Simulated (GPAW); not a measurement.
**CH3NOS (SMILES [H]/N=C(/O)S): a first try and a second**

Wanted: energy and one-electron properties of CH3NOS, PBE/real-space grid (scalar-relativistic datasets).

The calculation is run with GPAW 26.7.0.

4 further runs of the same task are left out: 1 that didn't finish, 3 set aside as unsound or not needed.

## (1) The molecule

The species is CH3NOS (7 atoms), meant as a singlet with charge 0. SMILES: `[H]/N=C(/O)S`. The shape is that of a GFN2-xTB optimisation. This is one conformer, not always the lowest.

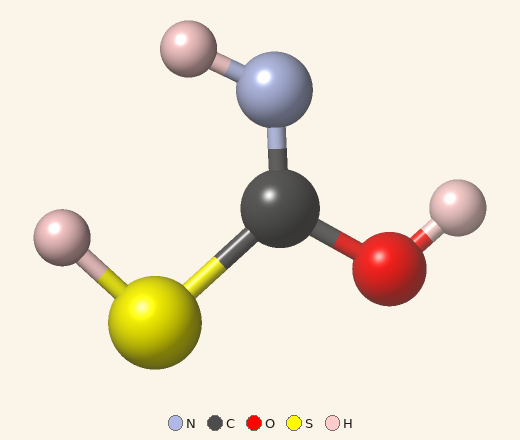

The structure, seen from a chosen angle (nitrogen light blue, carbon dark grey, oxygen red, sulfur yellow, hydrogen pink).

## (2) Try one

run.py

```python
import numpy as np
from ase import Atoms
from ase.units import Bohr, Debye
from gpaw import GPAW

positions_bohr = np.array(
              [[ -1.887269,  -0.758857,   0.755834],
               [  0.327754,  -0.043350,   0.359993],
               [  2.107007,  -0.210648,   2.116361],
               [  1.673523,   1.301681,  -2.434156],
               [ -3.162079,  -0.586288,  -0.651861],
               [  1.395468,  -0.939515,   3.636872],
               [ -0.454404,   1.236958,  -3.783062]])
atoms = Atoms('NCOSHHH', positions=positions_bohr * Bohr)
atoms.center(vacuum=4.5)

calculator = GPAW(mode='lcao', basis='dzp', h=0.25, xc='PBE0', maxiter=91, txt='-')
atoms.calc = calculator

energy = atoms.get_potential_energy()
print(f'Energy: {energy:.5f} eV')
forces = atoms.get_forces()
print('Forces (eV/Ang)')
for symbol, f in zip(atoms.symbols, forces):
    print(f'{symbol:2} {f[0]:9.4f} {f[1]:9.4f} {f[2]:9.4f}')
dipole = atoms.get_dipole_moment() / Debye
print(f'Dipole: {np.linalg.norm(dipole):.3f} D')
homo, lumo = calculator.get_homo_lumo()
print(f'HOMO: {homo:.3f} eV')
print(f'LUMO: {lumo:.3f} eV')
print(f'Gap: {lumo - homo:.3f} eV')
```

Command:

```sh
OMP_NUM_THREADS=1 python run.py
```

What it wrote:

```text
__  _  _
 | _ |_)|_||  |
 |__||  | ||/\| - 26.7.0

units:  Angstrom and eV
cores:  1
OpenMP: False

Versions:
  Python: 3.12.14
  ASE:    3.29.0
  Numpy:  2.5.5
  Scipy:  1.18.1
  Libxc:  7.0.0

Input parameters:
  mode=LCAO(),
  basis={'default': 'dzp'},
  h=0.25,
  maxiter=91,
  xc=XC(name='PBE0')
gpaw.dft.LegacyGPAWError
```

It took 1.1 s on 1 thread of Intel Xeon at 2.70GHz, shared host; peak memory 0.15 GiB.

## (3) What went wrong

The input was rejected.

The log says `gpaw.dft.LegacyGPAWError`. What is wrong: this mode of the program doesn't offer hybrid functionals. The sound input differs in these keys, not all of which need be the cause: mode fd in place of lcao; grid spacing 0.2 in place of 0.25; functional PBE in place of PBE0.

## (4) Try two

molecule.py

```python
import numpy as np
from ase import Atoms
from ase.units import Bohr, Debye
from gpaw import GPAW

positions_bohr = np.array(
              [[ -1.887269,  -0.758857,   0.755834],
               [  0.327754,  -0.043350,   0.359993],
               [  2.107007,  -0.210648,   2.116361],
               [  1.673523,   1.301681,  -2.434156],
               [ -3.162079,  -0.586288,  -0.651861],
               [  1.395468,  -0.939515,   3.636872],
               [ -0.454404,   1.236958,  -3.783062]])
atoms = Atoms(['N', 'C', 'O', 'S', 'H', 'H', 'H'], positions=positions_bohr * Bohr)
atoms.center(vacuum=4.5)

calc = GPAW(mode='fd', xc='PBE', h=0.2, maxiter=100, txt='-')
atoms.calc = calc

energy = atoms.get_potential_energy()
print(f'Energy: {energy:.5f} eV')
forces = atoms.get_forces()
print('Forces (eV/Ang)')
for symbol, f in zip(atoms.symbols, forces):
    print(f'{symbol:2} {f[0]:9.4f} {f[1]:9.4f} {f[2]:9.4f}')
dipole = atoms.get_dipole_moment() / Debye
print(f'Dipole                  {np.linalg.norm(dipole):.3f} D')
homo, lumo = calc.get_homo_lumo()
print(f'HOMO                    {homo:.3f} eV')
print(f'LUMO: {lumo:.3f} eV')
print(f'Gap: {lumo - homo:.3f} eV')
```

Command:

```sh
python3 -u molecule.py | tee molecule.out
```

What it wrote:

```text
[...]
Number of symmetries: 1
[...]
  Number of IBZ points: 1
[...]
Spin-components: 1 (collinear spins)
Bands:           19
[...]
  Valence electrons: 24.0
[...]
  Grid points: [60 52 64]
  Charge: 0.0  # |e|
[...]
    cutoffs:
[...]
occupation numbers:
  # Zero width
[...]
xc functional:
  name: PBE with 2 nearest neighbor stencil
[...]
|iter     |     time |      energy | eigst |  dens |
[...]
|iter:   1| 00:00:05 |  -42.457851 | +1.14 |       |
[...]
|iter:  14| 00:00:31 |  -39.002743c| -7.65c| -5.85c|
Converged in 14 steps
[...]
Energy contributions relative to reference atoms: (reference = -15445.292305)
Energy contributions:
  Kinetic:          46.733926
  Coulomb:         -50.511712
  Zero:              1.487162
  External:          0.000000
  Xc:              -36.712119
  Entropy:           0.000000
  Spinorbit:         0.000000
  ----------------------------
  Free energy:     -39.002743
  Extrapolated:    -39.002743
dipole moment: (-0.145519, 0.003486, -0.113641)  # |e|*Ang
Fermi level: -3.775
Eigenvalues  # (at kpt = [0.000, 0.000, 0.000])
| band index |      eig [eV] | occ [0-2] |
|------------|---------------|-----------|
|          0 |       -27.749 |     2.000 |
|        ... |               |           |
|          4 |       -13.671 |     2.000 |
|          5 |       -11.716 |     2.000 |
|          6 |       -10.930 |     2.000 |
|          7 |       -10.015 |     2.000 |
|          8 |        -9.654 |     2.000 |
|          9 |        -7.375 |     2.000 |
|         10 |        -6.664 |     2.000 |
|         11 |        -6.335 |     2.000 |
|         12 |        -1.215 |     0.000 |
|         13 |        -0.862 |     0.000 |
[...]
Gap: 5.119 eV
Transition (v -> c):
[...]
Forces (eV/Ang)
N    -1.1907   -0.6543    0.6309
C    -0.1213    0.3062   -1.0090
O     1.4470    0.2198    0.3156
S     0.7544    0.1148    0.0689
H    -0.0828    0.1116   -0.3505
H    -0.3844   -0.1802    0.2329
H    -0.4129   -0.0542   -0.1554
Dipole                  0.887 D
HOMO                    -6.335 eV
LUMO: -1.215 eV
Gap: 5.119 eV
```

Wall time 31 s (1 thread of Intel Xeon at 2.70GHz, shared host); peak memory 0.58 GiB.

## (5) What came out

Level: PBE/real-space grid (scalar-relativistic datasets).

```
                                              quantity        value
energy as printed (from the program's reference atoms)  -39.0027 eV
                                         dipole moment       0.89 D
                                           HOMO energy     -6.33 eV
                                           LUMO energy     -1.22 eV
                                         HOMO–LUMO gap      5.12 eV
```
